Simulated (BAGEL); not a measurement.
# HF/6-31G(d) (density fitting with qzvpp-jkfit, spherical functions) run of CHClFNSi (SMILES FC1=N[SiH]1Cl)

Aim: the vertical singlet–triplet gap of CHClFNSi at HF/6-31G* (density fitting with qzvpp-jkfit, spherical functions), from 2 runs. 

The results are computed with BAGEL 1.2.2.

### 1 The system as given

The species is CHClFNSi (6 atoms), meant as a singlet with charge 0. SMILES: `FC1=N[SiH]1Cl`. The shape is that of a PBE0-D4/def2-TZVP optimisation.

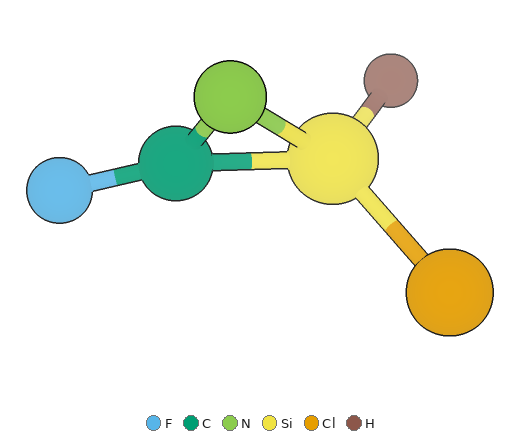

Viewed from a chosen angle; fluorine blue, carbon teal, nitrogen green, silicon yellow, chlorine amber, hydrogen brown.

### 2 A single-point energy at HF/6-31G(d) (density fitting with qzvpp-jkfit, spherical functions)

input.json

```json
{ "bagel" : [

{
  "title" : "molecule",
  "basis" : "6-31gs.json",
  "df_basis" : "qzvpp-jkfit",
  "angstrom" : true,
  "geometry" : [
    { "atom" : "F", "xyz" : [    0.158300,   -2.281300,   -0.638700 ] },
    { "atom" : "C", "xyz" : [    0.216600,   -1.043700,   -0.212100 ] },
    { "atom" : "N", "xyz" : [    1.240300,   -0.391700,    0.161000 ] },
    { "atom" : "Si", "xyz" : [   -0.233900,    0.593200,    0.234800 ] },
    { "atom" : "Cl", "xyz" : [   -0.525700,    2.070200,   -1.116500 ] },
    { "atom" : "H", "xyz" : [   -0.813600,    0.989400,    1.525400 ] }
  ]
},
{ "title" : "hf" },
{ "title" : "print", "file" : "orbitals.molden", "orbitals" : true }

]}
```

The basis set 6-31G* is read from a file made from the Basis Set Exchange's data (not shown).

Started as:

```bash
BAGEL_NUM_THREADS=1 BAGEL input.json > input.out
```

Standard output:

```text
* using 1 threads per process

  ===============================================================
  ===============================================================

  *** Geometry ***

  { "atom" : "F", "xyz" : [      0.299144,     -4.311032,     -1.206968 ] },
  { "atom" : "C", "xyz" : [      0.409315,     -1.972307,     -0.400811 ] },
  { "atom" : "N", "xyz" : [      2.343827,     -0.740206,      0.304246 ] },
  { "atom" : "Si", "xyz" : [     -0.442007,      1.120986,      0.443708 ] },
  { "atom" : "Cl", "xyz" : [     -0.993429,      3.912111,     -2.109879 ] },
  { "atom" : "H", "xyz" : [     -1.537481,      1.869695,      2.882588 ] },

  Number of auxiliary basis functions:      503

  Since a DF basis is specified, we compute 2- and 3-index integrals:
    o Being stored without compression. Storage requirement is 0.026 GB

  Number of basis functions:       80
  Number of electrons      :       54

    * METHOD: MOLECULE                             0.44

  *** RHF ***

  === Nuclear Repulsion ===
   257.9161446574

      * DIIS with orbital gradients will be used.

  === RHF iteration (6-31gs.json) ===
      0       -940.46824669          0.02153108           0.11
      1       -940.60911080          0.01582870           0.11
      2       -940.71536528          0.00175046           0.11
      3       -940.71784549          0.00088361           0.10
      4       -940.71835335          0.00023765           0.10
      5       -940.71843644          0.00011165           0.10
      6       -940.71845269          0.00005584           0.11
      7       -940.71845755          0.00001152           0.11
      8       -940.71845776          0.00000384           0.11
      9       -940.71845779          0.00000137           0.11
     10       -940.71845779          0.00000046           0.10
     11       -940.71845779          0.00000016           0.10
     12       -940.71845779          0.00000006           0.10
     13       -940.71845779          0.00000003           0.14
     14       -940.71845779          0.00000001           0.09
     15       -940.71845779          0.00000000           0.09
    * SCF iteration converged.

    * Permanent dipole moment:
           (    0.869202,    -0.413109,    -0.480523) a.u.

    * METHOD: HF                                   1.98

    * METHOD: PRINT                                0.01

  ===============================================================
```

Run time: 2.7 s. Hardware: 1 thread of Intel Xeon Platinum 8259CL at 2.50GHz (Skylake/Cascade Lake), shared host; peak memory 0.12 GiB.

### 3 The triplet, same level

job.json

```json
{ "bagel" : [

{
  "title" : "molecule",
  "basis" : "6-31gs.json",
  "df_basis" : "qzvpp-jkfit",
  "angstrom" : "true",
  "geometry" : [
    { "atom" : "F", "xyz" : [       0.158300,      -2.281300,      -0.638700 ] },
    { "atom" : "C", "xyz" : [       0.216600,      -1.043700,      -0.212100 ] },
    { "atom" : "N", "xyz" : [       1.240300,      -0.391700,       0.161000 ] },
    { "atom" : "Si", "xyz" : [      -0.233900,       0.593200,       0.234800 ] },
    { "atom" : "Cl", "xyz" : [      -0.525700,       2.070200,      -1.116500 ] },
    { "atom" : "H", "xyz" : [      -0.813600,       0.989400,       1.525400 ] }
  ]
},

{ "title" : "uhf", "nopen" : 2 },

{ "title" : "print", "file" : "orbitals.molden", "orbitals" : "true" }

]}
```

The basis set 6-31G* is read from a file made from the Basis Set Exchange's data (not shown).

Started as:

```bash
BAGEL_NUM_THREADS=1 BAGEL job.json > job.out
```

Standard output:

```text
* using 1 threads per process

  ===============================================================
  ===============================================================

  *** Geometry ***

  { "atom" : "F", "xyz" : [      0.299144,     -4.311032,     -1.206968 ] },
  { "atom" : "C", "xyz" : [      0.409315,     -1.972307,     -0.400811 ] },
  { "atom" : "N", "xyz" : [      2.343827,     -0.740206,      0.304246 ] },
  { "atom" : "Si", "xyz" : [     -0.442007,      1.120986,      0.443708 ] },
  { "atom" : "Cl", "xyz" : [     -0.993429,      3.912111,     -2.109879 ] },
  { "atom" : "H", "xyz" : [     -1.537481,      1.869695,      2.882588 ] },

  Number of auxiliary basis functions:      503

  Since a DF basis is specified, we compute 2- and 3-index integrals:
    o Being stored without compression. Storage requirement is 0.026 GB

  Number of basis functions:       80
  Number of electrons      :       54

    * METHOD: MOLECULE                             0.40

  *** Open-shell HF ***

  === Nuclear Repulsion ===
   257.9161446574

      * DIIS with orbital gradients will be used.

  === UHF iteration (6-31gs.json) ===
      0       -940.31071498          0.03910329           0.23
      1       -940.46419610          0.02856020           0.21
      2       -940.52252813          0.01959848           0.19
      3       -940.57044668          0.00204256           0.18
      4       -940.57313297          0.00131253           0.19
      5       -940.57487629          0.00091051           0.18
      6       -940.57600068          0.00042415           0.18
      7       -940.57619780          0.00022015           0.20
      8       -940.57623330          0.00009279           0.18
      9       -940.57624501          0.00005915           0.17
     10       -940.57624952          0.00004341           0.17
     11       -940.57625218          0.00003513           0.17
     12       -940.57625496          0.00002940           0.18
     13       -940.57625762          0.00002294           0.17
     14       -940.57625986          0.00001507           0.18
     15       -940.57626085          0.00000812           0.18
     16       -940.57626111          0.00000439           0.18
     17       -940.57626115          0.00000237           0.18
     18       -940.57626117          0.00000141           0.18
     19       -940.57626117          0.00000084           0.23
     20       -940.57626117          0.00000059           0.22
     21       -940.57626117          0.00000048           0.22
     22       -940.57626117          0.00000035           0.21
     23       -940.57626117          0.00000028           0.19
     24       -940.57626117          0.00000024           0.18
     25       -940.57626117          0.00000018           0.18
     26       -940.57626117          0.00000012           0.18
     27       -940.57626117          0.00000007           0.18
     28       -940.57626117          0.00000005           0.18
     29       -940.57626117          0.00000003           0.18
     30       -940.57626117          0.00000002           0.18
     31       -940.57626117          0.00000001           0.19
     32       -940.57626117          0.00000001           0.27
    * SCF iteration converged.

    * S^2 (UHF) is 2.0398

    * Permanent dipole moment:
           (    0.646267,    -0.694604,    -0.568226) a.u.

    * METHOD: UHF                                  6.61

    * METHOD: PRINT                                0.02

  ===============================================================
```

It took 7.5 s on 1 thread of Intel Xeon Platinum 8259CL at 2.50GHz (Skylake/Cascade Lake), shared host; peak memory 0.12 GiB.

### 4 Summary of results

At HF/6-31G* (density fitting with qzvpp-jkfit, spherical functions):

```
                                        quantity          value
                           singlet: total energy  -940.71846 Eh
                          singlet: dipole moment         2.73 D
                            singlet: HOMO energy      -10.91 eV
                            singlet: LUMO energy        2.59 eV
                          singlet: HOMO–LUMO gap       13.50 eV
                           triplet: total energy  -940.57626 Eh
                          triplet: dipole moment         2.81 D
                                   triplet: ⟨S²⟩          2.040
vertical energy of the triplet above the singlet       3.869 eV
```

In words: At this shape the triplet lies 3.87 eV (89 kcal/mol) above the singlet.
